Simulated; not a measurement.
# Br on Mg(0001), hcp start, 2x2 cell: work function, bands and core levels, part 3 of 4

Wanted: core-level shifts and unfolded surface bands for Br on Mg(0001), hcp start, 2x2 cell.

DFT, PBE, plane-wave PAW, default files, scalar-relativistic.

So far, work function, upper face (eV): step 2 (the clean face) 3.76; step 3 (relaxation) 4.17.

## 4. Layer-resolved bands, DOS and potential (continued)

Peaks of A(k,E) at the labelled points: for each region the eleven nearest the zero at most, each over 6 % of that point's highest, less those above the energy where the solved bands run out; weight and spread sum the levels within three half widths or 0.3 eV, so near peaks share levels. Peaks of the spectral function, the first 40 of 93 rows:

```tsv
point	weight on	E (eV)	A (1/eV)	weight near the peak	rms spread of levels (eV)
K	total	-4.6	0.496	0.318	0.158
K	total	-3.94	0.471	0.264	0.063
K	total	-0.26	5.073	3.08	0.092
K	total	0.38	4.626	2.828	0.096
K	total	1.6	2.178	1.173	0.071
K	total	2.24	3.178	1.979	0.15
K	total	3.2	1.813	1.354	0.198
K	top	-4.6	0.476	0.317	0.158
K	top	-3.94	0.444	0.263	0.063
K	top	-2.76	0.196	0.148	0.19
K	top	-0.26	0.568	0.375	0.187
K	top	0.38	1.34	0.87	0.093
K	top	1.58	0.69	0.393	0.075
K	top	2.22	0.832	0.507	0.155
K	top	3.18	0.493	0.376	0.192
K	middle	-0.26	2.495	1.554	0.056
K	middle	0.36	0.99	0.542	0.119
K	middle	1.58	0.68	0.369	0.079
K	middle	2.24	1.197	0.744	0.132
K	middle	3.2	0.53	0.401	0.2
K	bottom	-0.26	2.007	1.148	0.041
K	bottom	0.36	2.297	1.416	0.086
K	bottom	1.6	0.811	0.411	0.057
K	bottom	2.24	1.154	0.726	0.161
K	bottom	3.22	0.794	0.576	0.201
Γ	total	-6.62	1.724	0.988	0
Γ	total	-5.94	1.694	0.942	0
Γ	total	-4.92	1.366	0.751	0
Γ	total	-3.98	1.276	0.909	0.133
Γ	total	-2.56	1.406	0.834	0
Γ	total	-1.02	1.092	0.951	0.263
Γ	total	-0.5	0.663	0.842	0.255
Γ	total	0.72	0.41	0.976	0.263
Γ	total	1.32	1.39	0.84	0.089
Γ	total	2.96	1.676	1.027	0.1
Γ	top	-6.62	0.292	0.149	0
Γ	top	-5.94	0.586	0.34	0
Γ	top	-4.92	0.446	0.232	0
Γ	top	-4.24	0.577	0.469	0.145
Γ	top	-2.56	0.376	0.219	0
```

The DOS has structure finer than the step of the table below, so its rows give means over 2 eV, whole bins alone (the curve runs from -17.9 to 4.12 eV). Peaks (eV: height): total -4.4: 11.7, -0.8: 10.8, 2.3: 11.7, 2.9: 11.6; Mg 3s -3.8: 5.48, -2.9: 5.02, -2.5: 5.19, -1.7: 6.23; Mg 3p* -0.2: 6.29, 1.6: 9.10, 2.3: 9.72, 2.9: 10.5; Br 4p -4.4: 7.40; Br 4s -15.9: 6.62.

* holds the states left over by the projection beside any projected weight of its own. DOS against E, zero at the Fermi level; means over each step; values in states/eV/cell:

```tsv
E (eV)	total	Mg 3s	Mg 3p*	Br 4p	Br 4s
-16	1.00	0.0453	1.9e-5	0.00181	0.952
-14	0	0	0	0	0
-12	0	0	0	0	0
-10	0	0	0	0	0
-8	2.8e-5	2.7e-5	0	0	0
-6	2.24	1.88	0.0262	0.314	0.0185
-4	6.35	3.82	0.275	2.24	0.00720
-2	5.95	4.32	1.39	0.229	0.00778
0	7.50	2.56	4.84	0.0945	0.00604
2	9.54	1.70	7.78	0.0571	0.00427
```

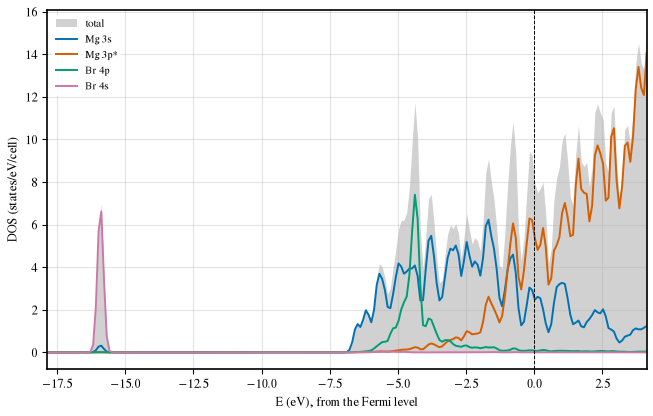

DOS, plotted against E.

Sums over each group's atoms; a table of it gives point samples, which can step over narrow peaks. Table of DOS of the group by E, zero at the Fermi level; values in states/eV:

```tsv
E (eV)	other layers: Mg 3s	layer 3: Mg 3s	layer 2: Mg 3s	layer 1: Mg 3s	adsorbate: Br 4p	adsorbate: Br 4s
-16	2.2e-6	3.7e-5	6.8e-4	0.193	0.00772	4.06
-14	0	0	0	0	0	0
-12	0	0	0	0	0	0
-10	0	0	0	0	0	0
-8	0	0	0	0	0	0
-6	0.255	0.547	0.546	0.364	0.0979	0.0131
-4	0.952	1.08	1.16	0.281	1.29	8.8e-4
-2	1.19	0.824	0.969	1.04	0.215	0.00625
0	0.653	0.669	0.684	0.682	0.0846	0.00607
2	0.366	0.387	0.430	0.360	0.0493	0.00369
```

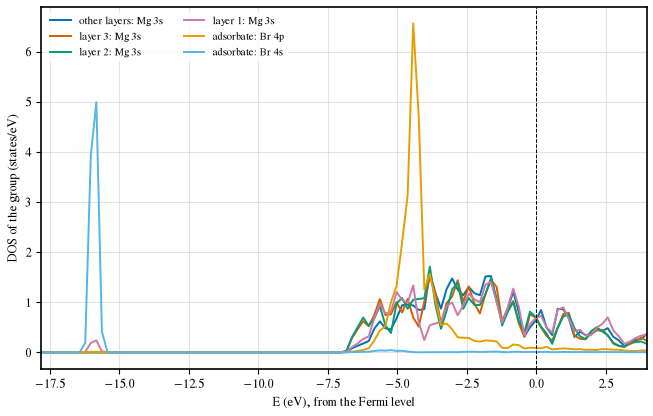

DOS of the group, plotted against E.

This run's widths, added to any smearing of the DOS itself: Gaussian 0.6 eV, Lorentzian 0.1 eV plus 0.05 an eV of depth. Table of intensity by binding energy, zero at the Fermi level; values in % of the maximum within 13 eV:

```tsv
binding energy (eV)	21.2 eV	100 eV	1486.7 eV	5950 eV	8047.8 eV
0.0	3.28	16.2	7.52	7.45	7.67
2.5	13.1	31.8	25.1	26.3	27.0
5.0	53.5	61.3	58.4	59.5	60.0
7.5	1.11	1.83	1.63	1.83	1.92
10.0	0.294	0.740	0.645	0.949	1.08
12.5	-	1.24	1.03	1.93	2.31
15.0	-	14.3	11.8	23.8	28.9
17.5	-	4.92	4.05	8.15	9.92
```

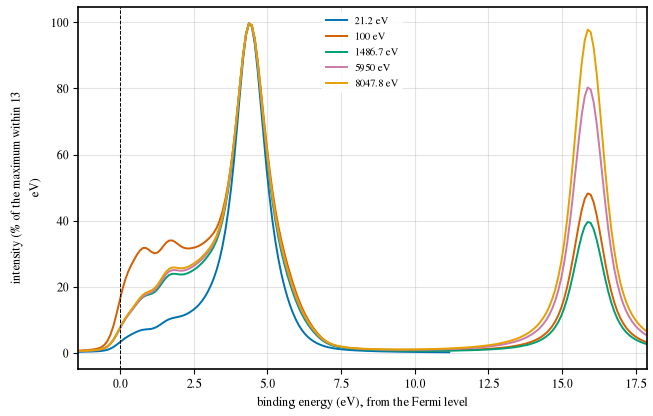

Intensity, plotted against binding energy.

Maxima picked by a test of local sharpness, so broad peaks and shoulders can be missing; peaks within 0.45 eV of a curve's cut are left out. Valence peaks, by row:

```tsv
photon energy (eV)	binding energy (eV)	height (% of the maximum within 13 eV)	main shell	its share (%)
21.2	4.4	100	Br 4p	98.07
100	15.9	48.4	Br 4s	98.6
100	4.4	100	Br 4p	81.74
100	1.7	34.09	Mg 3s	65.21
100	0.85	31.85	Mg 3s	52.91
1487	15.9	39.76	Br 4s	99.07
1487	4.4	100	Br 4p	87.07
5950	15.9	80.56	Br 4s	99.56
5950	4.4	100	Br 4p	85.82
8048	15.9	98.1	Br 4s	99.63
8048	4.4	100	Br 4p	85.1
```

The planar mean, electrostatic potential oscillates, so the rows of the table below give means over windows of 2.59 Å about each position, cut where the curve ends. Its maxima inside the range that stand out by 2 % of the span (Å: eV): 8.9: 0.885, 11.4: 0.999, 14.0: 1.01, 16.6: 0.348. Its minima: 7.5: -11.9, 10.1: -11.8, 12.7: -11.8, 15.4: -11.8, 17.3: -1.26.

From the Fermi level. Table of planar mean, electrostatic potential by z; means over each step:

```tsv
z (Å)	planar mean, electrostatic potential (eV)
1.29	3.83
3.88	3.74
6.47	-2.03
9.06	-4.13
11.65	-4.01
14.24	-4.01
16.84	-1.44
19.42	3.99
22.02	4.17
```

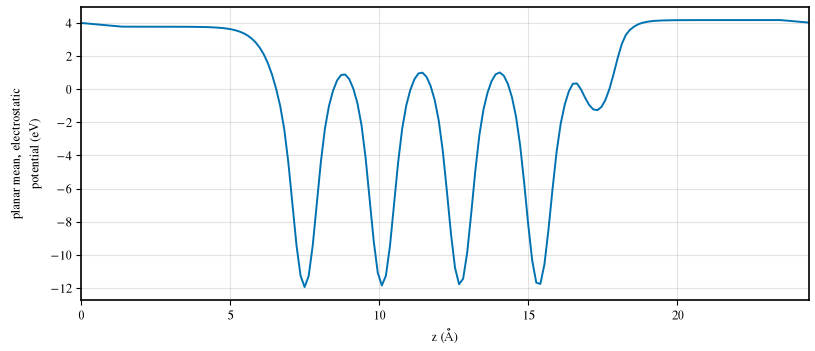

Planar mean, electrostatic potential against z.

Shapes are the site's partial DOS without matrix elements, which overweights lines from ligand s bands. Intensity against emission energy less the core level's binding energy, zero at the Fermi level; read off at these points; values in % of the unpolarised maximum:

```tsv
emission energy less the core level's binding energy (eV)	Br K-beta valence	Br K-beta valence, E along x	Br K-beta valence, E along y	Br K-beta valence, E along z	Br L3-N1	Mg L2,3
-17.0	1.43	1.37	1.37	1.56	46.4	0.268
-16.0	1.70	1.61	1.61	1.87	99.0	1.24
-15.0	2.00	1.92	1.92	2.17	56.2	0.381
-14.0	2.40	2.32	2.32	2.55	21.2	0.190
-13.0	2.95	2.87	2.87	3.12	10.2	0.186
-12.0	3.75	3.63	3.63	3.98	5.87	0.220
-11.0	4.92	4.75	4.75	5.27	3.82	0.287
-10.0	6.76	6.46	6.46	7.34	2.71	0.406
-9.0	9.82	9.28	9.28	10.9	2.07	0.642
-8.0	15.5	14.3	14.3	17.7	1.76	1.26
-7.0	27.0	24.5	24.5	32.1	1.90	6.13
-6.0	51.5	47.1	47.1	60.3	3.04	39.3
-5.0	88.6	88.7	88.7	88.5	3.42	66.2
-4.7	96.6	99.8	99.8	90.3	2.95	72.4
-4.4	99.9	106	106	88.2	2.42	72.0
-4.3	99.8	106	106	86.8	2.25	71.5
-4.0	95.8	103	103	81.0	1.87	75.7
-3.0	64.1	67.9	67.9	56.4	1.52	87.1
-2.0	38.8	39.6	39.6	37.1	1.66	91.3
-1.0	24.3	24.1	24.1	24.5	1.43	72.3
0.0	15.1	14.9	14.9	15.5	0.948	28.3
1.0	9.45	9.37	9.37	9.54	0.518	0.707
```

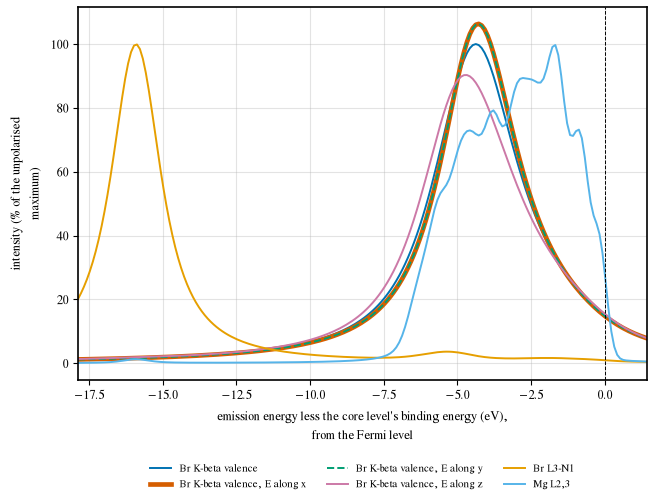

Intensity, plotted against emission energy less the core level's binding energy.

Sums over each group's atoms; left-over states aren't shared out by site. Site centres, by row:

```tsv
group	element	shell	occupied states	centre of occupied part (eV)	centre up to the window's top (eV)
adsorbate	Br	4s	1.978	-15.47	-15.33
adsorbate	Br	4p	5.679	-4.171	-3.938
layer 1	Mg	3s	5.443	-3.274	-1.91
layer 2	Mg	3s	5.893	-3.207	-2.22
layer 3	Mg	3s	5.936	-3.203	-2.232
other layers	Mg	3s	5.791	-2.937	-1.838
```

Window up to 4.1 eV. Shell moments, by row:

```tsv
element	shell	occupied states an atom	centre of occupied part (eV)	rms width of occupied part (eV)	centre up to the window's top (eV)	rms width up to the window's top (eV)
Br	4s	1.978	-15.47	2.267	-15.33	2.73
Br	4p	5.679	-4.171	1.001	-3.938	1.532
Mg	3s	1.442	-3.154	1.873	-2.048	2.685
Mg	3p*	0.5153	-1.158	1.063	1.759	1.86
```

Recipe: projected DOS times atomic cross section and asymmetry factor (unpolarised light, 45° from the beam), occupied states only, Fermi edge at 300 K, a Lorentzian width of 0.1 eV growing by 0.05 eV per eV of binding energy, and a resolution of 0.6 eV. Each atom is damped by exp[−depth/(λ cos θ)], θ = 45° from the normal, λ from the universal curve. Curves are cut 10 eV under the photon energy, above any shell that the free atom's threshold puts out of reach, or at the lower edge of the window: 11.2 eV at 21.2 eV, 17.9 eV at 100 eV, 17.9 eV at 1486.7 eV, 17.9 eV at 5950 eV and 17.9 eV at 8047.8 eV. A star in tables and legends marks shells that hold the states left over by the projection (21.1 % of the filled ones), a stand-in for orbitals that the files don't project on. Matrix elements of the solid and inelastic losses aren't modelled, nor non-dipole terms, which matter above 3 keV.

Share of each shell in the spectrum's area (%), by photon energy:

```tsv
shell	21.2 eV	100 eV	1486.7 eV	5950 eV	8047.8 eV
Br 4s	0.0	23.7	23.2	37.9	42.4
Br 4p	92.4	39.2	49.6	39.2	35.7
Mg 3s	6.6	30.5	26.5	22.7	21.7
Mg 3p*	1.0	6.6	0.8	0.2	0.1
```

Cross sections used, in Mb an electron:

```tsv
shell	21.2 eV	100 eV	1486.7 eV	5950 eV	8047.8 eV
Br 4s	-	0.072	0.0013	7.8e-5	3.9e-5
Br 4p	3.2	0.032	8.7e-4	2.4e-5	9.9e-6
Mg 3s	0.12	0.029	1.8e-4	4.8e-6	2.0e-6
Mg 3p*	0.039	0.016	1.3e-5	9.1e-8	2.9e-8
```

Regions along c: top from 14.1 to 21.4 Å, middle from 10.5 to 14.1 Å, bottom from 3.5 to 10.5 Å.

States with weight above 0.08 nearest the zero at K of the zone, within the window kept, -6.6 to 3.6 eV (levels that the program groups as degenerate share a row):

```tsv
E (eV)	weight, total	weight, top	weight, middle	weight, bottom
-0.67	0.17	0.13	0.03	0.01
-0.30	0.98	0.11	0.48	0.39
-0.26	0.99	0.10	0.68	0.21
-0.25	0.94	0.04	0.36	0.54
0.34	0.80	0.27	0.14	0.39
0.38	0.99	0.06	0.16	0.77
0.41	0.75	0.46	0.15	0.14
0.68	0.25	0.05	0.09	0.11
1.43	0.26	0.10	0.11	0.05
1.60	0.91	0.29	0.26	0.36
```

States with weight above 0.08 nearest the zero at Γ of the zone, within the window kept, -6.6 to 3.6 eV (levels that the program groups as degenerate share a row):

```tsv
E (eV)	weight, total	weight, top	weight, middle	weight, bottom
-4.26	0.13	0.13	0.00	0.00
-3.97	0.64	0.20	0.19	0.25
-2.56	0.83	0.22	0.19	0.42
-1.17	0.10	0.03	0.03	0.05
-1.02	0.54	0.15	0.15	0.23
-0.49	0.30	0.10	0.09	0.11
0.69	0.13	0.04	0.03	0.06
1.32	0.82	0.26	0.15	0.39
2.62	0.09	0.04	0.01	0.03
2.95	0.94	0.27	0.12	0.40
```

States with weight above 0.08 nearest the zero at M of the zone, within the window kept, -6.6 to 3.6 eV (levels that the program groups as degenerate share a row):

```tsv
E (eV)	weight, total	weight, top	weight, middle	weight, bottom
-1.71	0.33	0.01	0.14	0.17
-1.17	0.30	0.06	0.05	0.18
-1.13	0.63	0.31	0.13	0.20
-1.05	0.63	0.08	0.15	0.40
-1.02	0.15	0.05	0.03	0.07
-0.49	0.23	0.06	0.10	0.08
0.18	0.33	0.13	0.10	0.10
0.28	0.62	0.12	0.21	0.30
0.51	0.61	0.22	0.22	0.18
0.69	0.29	0.07	0.10	0.12
```

The largest force component on a free atom is 0.016 eV/Å, so the atoms are at rest for these settings too. At the Fermi level the DOS is 8.24 states/eV a cell.

## 5. Density and potential on the grid

The density, the localisation function and the potential are written on the grid, to look at the bonding.

Input file input.yaml:

```yaml
crystal:
  lattice:
    - [6.38, 0.0, 0.0]
    - [3.19, 5.5252420761, 0.0]
    - [0.0, 0.0, 24.535]
  atoms:
    - { symbol: Br, position: [0.3335544412, 0.3333280073, 0.7073042404] }
    - { symbol: Mg, position: [8.53588e-05, -1.8288e-06, 0.6194898885] }
    - { symbol: Mg, position: [0.5064143037, -0.0127056924, 0.6268864744] }
    - { symbol: Mg, position: [-0.0126239842, 0.5063413474, 0.626885665] }
    - { symbol: Mg, position: [0.5064212731, 0.5063570307, 0.6268876968] }
    - { symbol: Mg, position: [0.8324044208, 0.3352379164, 0.5171810462] }
    - { symbol: Mg, position: [0.3333588825, 0.3333331708, 0.5207632844] }
    - { symbol: Mg, position: [0.8324096303, 0.8323849226, 0.5171827903] }
    - { symbol: Mg, position: [0.3352747274, 0.832373649, 0.5171781955] }
    - { symbol: Mg, position: [0.0, 0.0, 0.411453026] }
    - { symbol: Mg, position: [0.5, 0.0, 0.411453026] }
    - { symbol: Mg, position: [0.0, 0.5, 0.411453026] }
    - { symbol: Mg, position: [0.5, 0.5, 0.411453026] }
    - { symbol: Mg, position: [0.833333333, 0.333333333, 0.305685755] }
    - { symbol: Mg, position: [0.333333333, 0.333333333, 0.305685755] }
    - { symbol: Mg, position: [0.833333333, 0.833333333, 0.305685755] }
    - { symbol: Mg, position: [0.333333333, 0.833333333, 0.305685755] }
kpoints:
  mp_grid: { grid: [6, 6, 1] }
scf:
  occupations: { method: fermi_dirac, width: 0.05 }
  n_extra_bands: 14
hamiltonian:
  xc: pbe
  pseudopotentials: { kind: paw }
output:
  forces: true
  write_density: true
  write_potential: true
  elf: true
  volumetric_format: npy
efield:
  axis: 3
  dipole_correction: true
```

Command:

```bash
dft run input.yaml --threads 8 --pin off --max-ram 20480MiB --backend cpu --events-out ev --progress --plain --runs-dir out
```

Numbers of over 12 decimals in the logs are rounded to 6 here.

The program printed:

```text
[...]
Crystal: 17 atoms, lattice volume = 864.884 Å³
Basis set: ecut = 420 eV, 16929 PW (Γ), exchange–correlation on 90×90×360 points (8 copies of the dense FFT grid, shifted against one another)
Bands: 98, of which v1, the nominal top of the filled ones, is band 84 counted from 1 (83 counted from 0)
Symmetry: 1 space group operations
[...]
k-points: 20 of 36 (time reversal used)
[...]
SCF iter   1: F=—  HF=-33563.726900 eV  |F-HF|=—  |Δ(HF+E_count)|=         —  Δρ=1.45e-3  dr2=4.07e-1  ethr=1.77e-3  p=-0.092 e·Å  D=-1.93e-2 V/Å  ΔV_dip=0.47 eV  dr2_dipole=1.74e-1  V_vac-E_F(+/−)=4.24/3.77 eV  ⟨swp⟩=14.7  Hψ=10905  notcnv=0  defer=15
[...]
SCF iter   7: F=-33563.705698 eV  HF=-33563.705698 eV  |F-HF|=3.73e-9  |Δ(HF+E_count)|=   1.66e-7  Δρ=8.64e-7  dr2=1.55e-8  ethr=5.99e-11  p=-0.078 e·Å  D=-1.62e-2 V/Å  ΔV_dip=0.40 eV  dr2_dipole=1.40e-9  V_vac-E_F(+/−)=4.17/3.77 eV  ⟨swp⟩=23.8  Hψ=13989  notcnv=0
SCF 1 converged in 7 iterations: F = -33563.705698 eV  dr2 = 1.55e-8
[...]
SCF converged after 7 iterations
Free energy (F): -33563.705698 eV
[...]
Internal energy: -33563.642420 eV  (E = F + TS)
E sigma→0 (E₀):  -33563.674059 eV
Entropy (-TS):   -0.063278 eV (-3.722 meV/atom)
Fermi energy:    0.473757 eV
Dipole field:    D = -0.016274 V/Å  (p = -0.077783 e·Å, saw-weighted, corrected)
Work function:   Φ+ = 4.1736 eV   Φ− = 3.7741 eV
[...]
--- Forces (eV/Å), atoms counted from 1 ---
  atom   1  Br    -0.00079898     0.00000844    -0.01572065
  atom   2  Mg    -0.00015921    -0.00001196    -0.00971655
  atom   3  Mg     0.00010140     0.01074706     0.00747583
  atom   4  Mg     0.00951892    -0.00543692     0.00779552
  atom   5  Mg    -0.00907737    -0.00529885     0.00716385
  atom   6  Mg     0.00004301    -0.00269387     0.00338890
  atom   7  Mg     0.00003460    -0.00001240    -0.01107752
  atom   8  Mg     0.00236395     0.00134193     0.00337853
  atom   9  Mg    -0.00231702     0.00136465     0.00346027
  atom  10  Mg     0.00002250     0.00000181     0.07492424
  atom  11  Mg     0.00015999     0.07043717     0.07670601
  atom  12  Mg     0.06104264    -0.03515868     0.07672499
  atom  13  Mg    -0.06094732    -0.03528842     0.07669637
  atom  14  Mg    -0.00007773    -0.01986829    -0.08357818
  atom  15  Mg     0.00007954    -0.00000156    -0.05045885
  atom  16  Mg     0.01721054     0.00998283    -0.08357076
  atom  17  Mg    -0.01719940     0.00988663    -0.08358715
  max |Σ_I F_I| component: 4.86e-6 eV/Å
--- Band table (eV; the first three rows and the last of 20) ---
  k-point 0: bands = [... 80 lower, -0.6583, -0.5741, -0.5740, -0.5447, -0.0138, 0.6592, 0.7588, 0.7589, ... 10 higher]
  k-point 1: bands = [... 80 lower, -0.4450, -0.2941, -0.1348, 0.1127, 0.3856, 0.5910, 0.6559, 1.1859, ... 10 higher]
  k-point 2: bands = [... 80 lower, -0.2838, 0.0286, 0.2996, 0.5929, 0.7664, 1.4477, 1.5356, 1.6028, ... 10 higher]
  k-point 19: bands = [... 80 lower, -0.3779, -0.2041, 0.7624, 0.8276, 1.1726, 1.5761, 2.0842, 2.0906, ... 10 higher]
```

Wall time 23 s (8 threads of Arm Neoverse V2, shared host); peak memory 3.5 GiB.

Numbers from this step:

```yaml
fermi_energy: 0.4738 eV
```

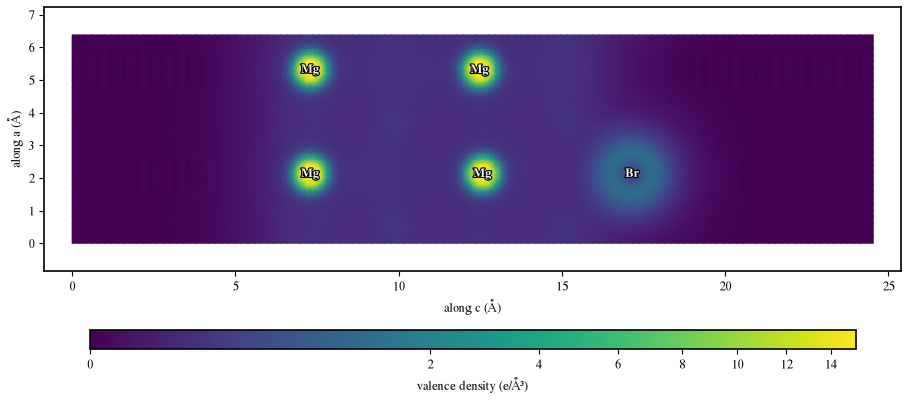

Valence density in the ca plane at fractional y = 0.333, with atoms of Br and Mg within 0.2 Å of it. It is the smooth field of the valence electrons, not physical close to the nuclei. The colour scale is stretched toward low values.

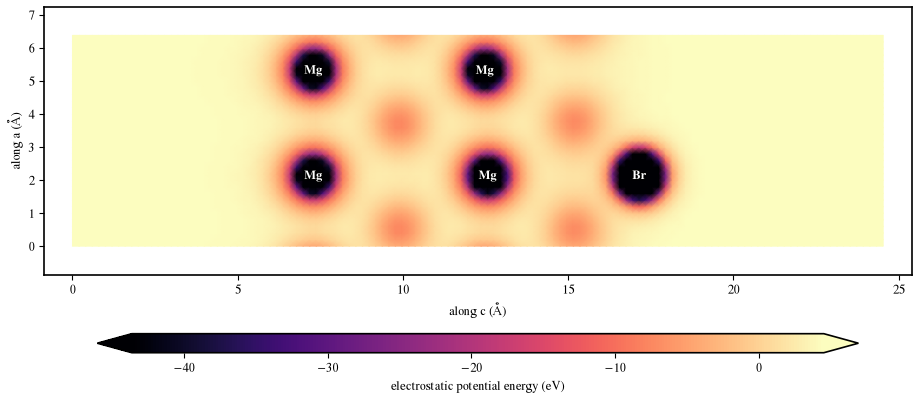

Electrostatic potential energy in the ca plane at fractional y = 0.333, with atoms of Br and Mg within 0.2 Å of it. With pseudopotentials it is smooth inside the atoms' cores, unlike the true potential.

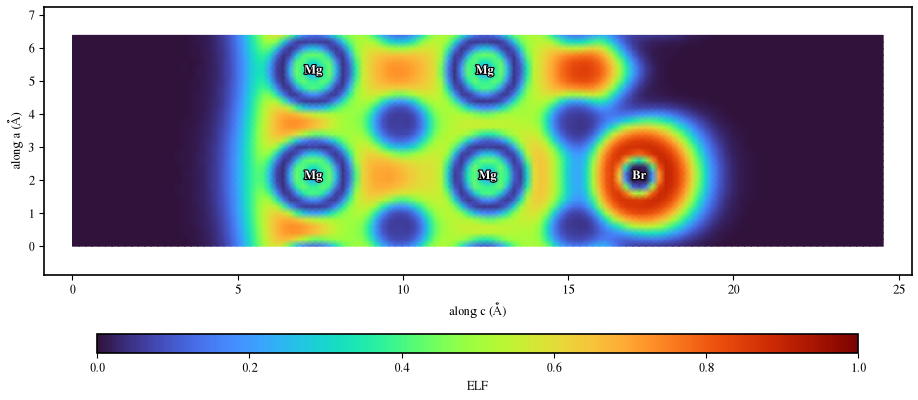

ELF in the ca plane at fractional y = 0.333, with atoms of Br and Mg within 0.2 Å of it. It is the smooth field of the valence electrons, not physical close to the nuclei.

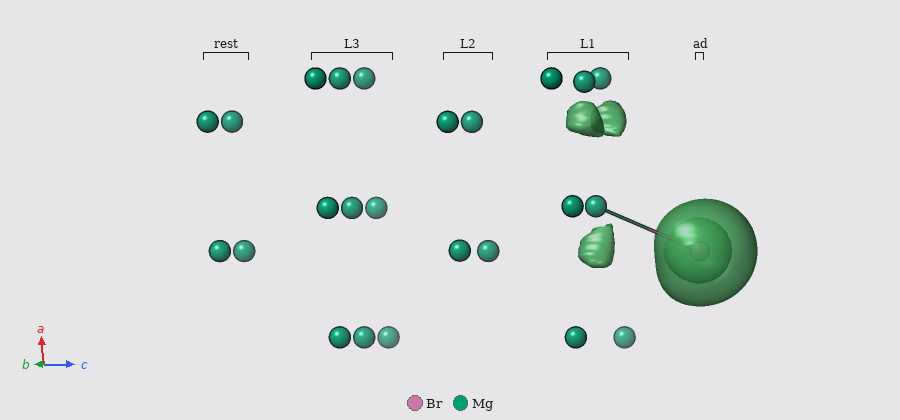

Surface of ELF = 0.82. Bonds to atoms that aren't drawn are left out.

(Continued in part 4 of 4.)

[Logs are printed without paths, hosts, clocks, repeated set-up lines and the standing remarks that a program may print on its own settings, such as how far it seeks lower states.]

[Hosts, paths, dates, database ids (printed as entryN), source tags and the programs' standing remarks are cut or masked in the printed files.]

[Maps of the electrostatic potential energy from the program leave out the sawtooth potential of an applied field or a dipole correction, so their vacuum need not be flat; work functions include it.]
